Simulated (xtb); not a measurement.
# C3H6NO (SMILES COC(C)=[N]) at GFN2-xTB

Aim: the electronic atomisation energy of C3H6NO at GFN2-xTB, from 5 runs. 

Program for the calculation: xtb 6.7.1.

8 further runs of the same task are left out: 8 set aside as unsound or not needed.

### 1 The system as given

C3H6NO has 11 atoms, charge 0, and is taken as a doublet. As SMILES, `COC(C)=[N]`. Geometry: relaxed at GFN2-xTB. This is one conformer, not always the lowest.

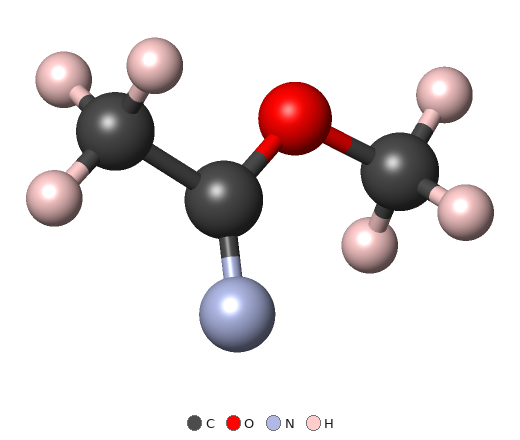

The structure, seen from a chosen angle (carbon dark grey, oxygen red, nitrogen light blue, hydrogen pink).

### 2 Energy and forces at GFN2-xTB

File struc.xyz:

```xyz
11

C     -1.190110     1.206030     0.761720
O     -0.104780     0.299530     0.696180
C      0.112500    -0.264560    -0.509560
C      1.312300    -1.203230    -0.456260
N     -0.514090    -0.104680    -1.559330
H     -1.244750     1.536740     1.796840
H     -1.020950     2.059060     0.099150
H     -2.121740     0.714010     0.469610
H      1.144460    -1.920030     0.343820
H      2.196290    -0.609250    -0.235540
H      1.430880    -1.713630    -1.406630
```

The run is started by

```
$ xtb struc.xyz --gfn2 --json --uhf 1 --grad > out.txt
```

Output:

```text
* xtb version 6.7.1
[...]
          :  # basis functions                  26          :
[...]
          :  # electrons                        29          :
[...]
          :  Hamiltonian                  GFN2-xTB          :
[...]
          :  net charge                          0          :
          :  unpaired electrons                  1          :
[...]
   *** convergence criteria satisfied after 10 iterations ***
[...]
         ::                     SUMMARY                     ::
         :::::::::::::::::::::::::::::::::::::::::::::::::::::
         :: total energy             -16.370494746456 Eh    ::
         :: gradient norm              0.000561983493 Eh/a0 ::
         :: HOMO-LUMO gap              4.625315611125 eV    ::
         ::.................................................::
         :: SCC energy               -16.560446626699 Eh    ::
         :: -> isotropic ES            0.027289461465 Eh    ::
         :: -> anisotropic ES          0.001365023291 Eh    ::
         :: -> anisotropic XC          0.013400781475 Eh    ::
         :: -> dispersion             -0.004940589807 Eh    ::
         :: repulsion energy           0.189951880243 Eh    ::
         :: add. restraining           0.000000000000 Eh    ::
         :: total charge               0.000000000019 e     ::
         :::::::::::::::::::::::::::::::::::::::::::::::::::::
[...]
        15        1.0000           -0.3773633             -10.2686 (HOMO)
        16                         -0.2073860              -5.6433 (LUMO)
[...]
          | TOTAL ENERGY              -16.370494746456 Eh   |
          | GRADIENT NORM               0.000561983493 Eh/α |
          | HOMO-LUMO GAP               4.625315611125 eV   |
           -------------------------------------------------
[...]
```

Standard error:

```text
normal termination of xtb
```

Wall time 0.022 s (1 thread of Arm Neoverse V1, shared host).

### 3 The C atom: a single-point energy at GFN2-xTB

File input.xyz:

```xyz
1

C      0.00000000     0.00000000     0.00000000
```

Run the same way, it converges to -1.79330 Eh (log not shown).

### 4 The H atom: a single-point energy at GFN2-xTB

File coord:

```
$coord angs
     0.0000000     0.0000000     0.0000000  H
$end
```

Run the same way, it converges to -0.39348 Eh (log not shown).

### 5 The N atom: a single-point energy at GFN2-xTB

File mol.xyz:

```xyz
1
start
N      0.000000     0.000000     0.000000
```

Run the same way, it converges to -2.60582 Eh (log not shown).

### 6 The O atom: a single-point energy at GFN2-xTB

File .CHRG:

```
0
```

File .UHF:

```
2
```

File coord:

```
$coord
      0.000000000000      0.000000000000      0.000000000000  o
$end
```

Run the same way, it converges to -3.76761 Eh (log not shown).

### 7 What came out

At GFN2-xTB:

| quantity | value |
| --- | --- |
| molecule: total energy | -16.37049 Eh |
| molecule: dipole moment | 2.46 D |
| molecule: HOMO energy (partly filled) | -10.27 eV |
| molecule: LUMO energy | -5.64 eV |
| molecule: dispersion energy | -12.97 kJ/mol |
| molecule: largest force on an atom | 0.012 eV/Å |
| molecule: mean polarisability (D4 model) | 48.2 bohr³ |
| C atom: total energy | -1.79330 Eh |
| C atom: dipole moment | 0.00 D |
| C atom: HOMO energy (partly filled) | -12.88 eV |
| C atom: LUMO energy | -12.88 eV |
| C atom: mean polarisability (D4 model) | 12.3 bohr³ |
| H atom: total energy | -0.39348 Eh |
| H atom: dipole moment | 0.00 D |
| H atom: HOMO energy (partly filled) | -10.71 eV |
| H atom: mean polarisability (D4 model) | 5.0 bohr³ |
| N atom: total energy | -2.60582 Eh |
| N atom: dipole moment | 0.00 D |
| N atom: HOMO energy (partly filled) | -12.67 eV |
| N atom: mean polarisability (D4 model) | 7.5 bohr³ |
| O atom: total energy | -3.76761 Eh |
| O atom: dipole moment | 0.00 D |
| O atom: HOMO energy (partly filled) | -15.50 eV |
| O atom: mean polarisability (D4 model) | 5.2 bohr³ |
| electronic atomisation energy | 61.396 eV |

The method runs without spin polarisation, so open shells lack the exchange term that lowers high spin: such energies come out too high. Taking the molecule apart into free atoms costs 61.40 eV (1416 kcal/mol), before zero-point energy and without spin-orbit coupling. Tight-binding and semi-empirical models aren't fitted to free atoms, so this value can be far from the true one.
